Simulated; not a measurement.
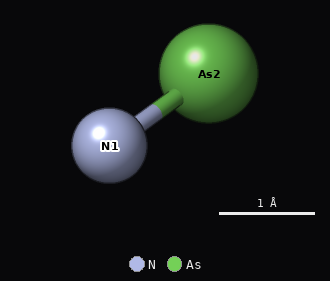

Figure 1. The starting structure (ball-and-stick view, seen at an oblique angle; atoms are numbered from 1 in the order of the input). Bond lengths as drawn: As–N 1.60 Å.

# Run report: AsN, geometry relaxation

System: AsN, SMILES N#[As].
Method: RKS r2SCAN-D4/def2-TZVPP.

Figures and captions count atoms from 1; the log counts them from 0 in places.

### Input file
```yaml
crystal:
  periodic: [false, false, false]
  atoms:
    - { symbol: "N", position_ang: [0.0, 0.0, -0.01497798] }
    - { symbol: As, position_ang: [0.0, 0.0, 1.58836798] }
basis:
  gaussian: { orbitals: def2-TZVPP }
hamiltonian:
  xc: r2scan
  dispersion: d4
relax:
  f_tol: 0.002
  max_steps: 150
```

Hardware: 2 threads of Arm Neoverse N1, 98 GiB of memory available, shared host.

Launched with:
```bash
dft run input.yaml --threads 2 --pin off --max-ram 5120MiB --backend cpu --events-out ev --progress --plain --runs-dir out
```

### The program's output
```
The last accepted step is kept in [file] (removed where the run ends without a failure and the disk answers)
Engine: dft, aarch64-unknown-linux-gnu
Functional definition: r2SCAN
  parameter k0 = 0.174
  parameter k1 = 0.065
  parameter a1 = 4.9479
  exchange = r2scan_x(k0 = k0, k1 = k1, a1 = a1)
  correlation = r2scan_c
528 factors; their error is unknown
mean field evaluation 1: about -62312.7434 eV, gradient 8.5e1 eV
mean field evaluation 2: about -62201.2617 eV, gradient 1.7e2 eV
mean field evaluation 4: about -62328.9519 eV, gradient 8.5e0 eV
mean field evaluation 8: about -62329.1355 eV, gradient 5.3e-2 eV
mean field evaluation 16: about -62329.1336 eV, gradient 2.8e-5 eV
mean field -62329.13356212 eV, -2290.5534102037 hartree, gradient 2.8e-5 eV, S^2 0.000000; 0 other end points of the search recorded, 0 dependent functions left out
the calculation of the forces begins
reference -62329.13356806 eV, -2290.5534104219 hartree; 20, 20 occupied and 59, 59 virtual orbitals, 528 factors
relax step   1: F+E_penalty+E_count = -62329.13865931 eV  Δ(F+E_penalty+E_count) = +0.000e0 eV  max|allowed force component| = 4.779e-1 eV/Å  Δτ_max = 0.0000 Å  (28 SCF iters, accepted)
these checks for a lower state are left out or cut short: starts, cluster_reference, orbital_swaps, neighbouring_geometries, increment
528 factors; their error is unknown
mean field -62329.13533414 eV, -2290.5534753242 hartree, gradient 5.3e-6 eV, S^2 0.000000; 0 other end points of the search recorded, 0 dependent functions left out
the calculation of the forces begins
reference -62329.13534008 eV, -2290.5534755425 hartree; 20, 20 occupied and 59, 59 virtual orbitals, 528 factors
relax step   2: F+E_penalty+E_count = -62329.14043005 eV  Δ(F+E_penalty+E_count) = -1.771e-3 eV  max|allowed force component| = 1.550e-1 eV/Å  Δτ_max = 0.0028 Å  (31 SCF iters, accepted)
these checks for a lower state are left out or cut short: starts, cluster_reference, orbital_swaps, neighbouring_geometries, increment
528 factors; their error is unknown
mean field evaluation 32: about -62329.1355 eV, gradient 4.9e-6 eV
mean field -62329.13554774 eV, -2290.5534831738 hartree, gradient 4.9e-6 eV, S^2 0.000000; 0 other end points of the search recorded, 0 dependent functions left out
the calculation of the forces begins
reference -62329.13555368 eV, -2290.5534833922 hartree; 20, 20 occupied and 59, 59 virtual orbitals, 528 factors
relax step   3: F+E_penalty+E_count = -62329.14064303 eV  Δ(F+E_penalty+E_count) = -2.130e-4 eV  max|allowed force component| = 2.012e-3 eV/Å  Δτ_max = 0.0014 Å  (32 SCF iters, accepted)
these checks for a lower state are left out or cut short: starts, cluster_reference, orbital_swaps, neighbouring_geometries, increment
528 factors; their error is unknown
mean field -62329.13554778 eV, -2290.5534831754 hartree, gradient 1.8e-5 eV, S^2 0.000000; 0 other end points of the search recorded, 0 dependent functions left out
the calculation of the forces begins
reference -62329.13555372 eV, -2290.5534833938 hartree; 20, 20 occupied and 59, 59 virtual orbitals, 528 factors
relax step   4: F+E_penalty+E_count = -62329.14064307 eV  Δ(F+E_penalty+E_count) = -3.615e-8 eV  max|allowed force component| = 6.019e-6 eV/Å  Δτ_max = 0.0000 Å  (18 SCF iters, accepted)
```

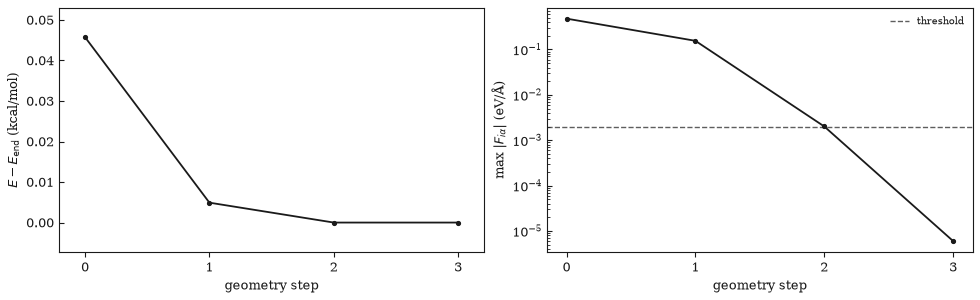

Figure 2. Progress of the relaxation, step by step (the first geometry is step 0 here and step 1 in the log). After 3 geometry steps the energy has fallen by 0.05 kcal/mol. The largest force component goes from 0.48 to under 0.0001 eV/Å. The largest moves after the best rigid fit, 0.004 Å, are those of N1 and As2. By element the largest moves are As 0.004 Å, N 0.004 Å. Among the contacts that change: N1–As2 1.603 → 1.612 Å. (Atoms are counted from 1 in the order of the input.)

```
528 factors; their error is unknown
mean field -62329.13554778 eV, -2290.5534831754 hartree, gradient 1.8e-5 eV, S^2 0.000000; 1 other end points of the search recorded, 0 dependent functions left out
the calculation of the forces begins
reference -62329.13555372 eV, -2290.5534833938 hartree; 20, 20 occupied and 59, 59 virtual orbitals, 528 factors
Total energy: -62329.14064901 eV, -2290.5536706422 hartree
Atom 0 at     0.000000    -0.000000    -0.019160 Å, force    -0.000000     0.000000    -0.000006 eV/Å
Atom 1 at    -0.000000     0.000000     1.592550 Å, force     0.000000     0.000000     0.000006 eV/Å
Dipole moment:     0.000000     0.000000     0.607642 e Å
```

### Trajectory as extended XYZ (Å, eV, eV/Å), 4 frames, from step=1 to step=4
```
2
Properties=species:S:1:pos:R:3:forces:R:3 step=1 energy=-62329.13866
N     0.0000    0.0000   -0.0150    0.0000   0.0000  -0.4779
As    0.0000    0.0000    1.5884    0.0000   0.0000   0.4779
2
Properties=species:S:1:pos:R:3:forces:R:3 step=2 energy=-62329.14043
N     0.0000    0.0000   -0.0178    0.0000   0.0000  -0.1550
As    0.0000    0.0000    1.5912    0.0000   0.0000   0.1550
2
Properties=species:S:1:pos:R:3:forces:R:3 step=3 energy=-62329.14064
N     0.0000    0.0000   -0.0191    0.0000   0.0000  -0.0020
As    0.0000    0.0000    1.5925    0.0000   0.0000   0.0020
2
Properties=species:S:1:pos:R:3:forces:R:3 step=4 energy=-62329.14064
N     0.0000    0.0000   -0.0192    0.0000   0.0000   0.0000
As    0.0000    0.0000    1.5925    0.0000   0.0000   0.0000
```

### Key numbers

```csv
quantity,value
outcome,converged
total energy,−62329.1406 eV
mean-field energy,−62329.1356 eV
SCF solution under orbital rotations,stable
largest force (length of the vector) at the end,under 0.001 eV/Å
wall time,8.6 s (CPU time 16 s)
peak memory,0.12 GiB
```
